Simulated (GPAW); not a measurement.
HgBr2 (2H monolayer), treated twice.

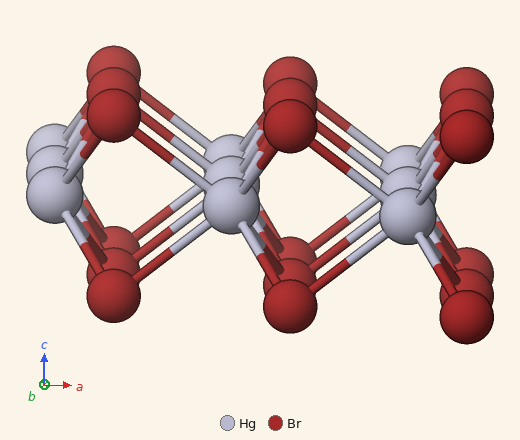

The structure (mercury light grey, bromine red). 3×3×1 cells are drawn.

The cell holds 3 atoms: 1 Hg and 2 Br. Its edges and angles: a = 3.979 Å, b = 3.979 Å, c = 14.200 Å, α = 90.0°, β = 90.0°, γ = 120.0°. Vacuum lies along c.

```
Hg Br
1.0
     3.97855    0.00000    0.00000
    -1.98928    3.44553    0.00000
     0.00000    0.00000   14.20000
Hg Br
1 2
Direct
  0.33333 0.66667 0.50000
  0.66667 0.33333 0.62457
  0.66667 0.33333 0.37543
```

The structure was relaxed with PBE. The runs that relaxed it are not among those shown. Spin-orbit coupling is left out unless a run names it.

The first (GPAW, one-shot HSE06 on PBE, PAW, 6×6×1 mesh, static) moved the gap on the mesh from 1.78 eV to 2.67 eV.

What gap does the second give (GPAW, one-shot PBE0 on PBE, PAW, 6×6×1 mesh, static)?

3.40 eV, that is +0.73 eV from the first. A hybrid holds a fixed share of exchange, and no screening is computed.

Measured cost of this study's runs, whether or not they are used above (GPAW, HgBr2, 3 atoms, cutoff 450 eV), all on 4 MPI ranks of Arm Neoverse V1, shared host:

| run | level | k-mesh | wall time |
| --- | --- | --- | --- |
| SCF | PBE | 9×9×1 | 8.9 s |
| hybrid levels | HSE06 on PBE | 6×6×1 | 3.9 s |
| hybrid levels | PBE0 on PBE | 6×6×1 | 3.8 s |

Each time is that of one step. Some steps read the files of earlier runs, which need not all be listed here.

[Paths, hosts, dates, memory and timing lines, banners, echoed tables and standing remarks are left out of the program output.]

[Logs are printed without paths, hosts, clocks, repeated set-up lines and the standing remarks that a program may print on its own settings, such as how far it seeks lower states.]

[Runs of the session that timed out or met a known fault of the program may be left out.]

[Hosts, paths, dates, database ids (printed as entryN), source tags and the programs' standing remarks are cut or masked in the printed files.]
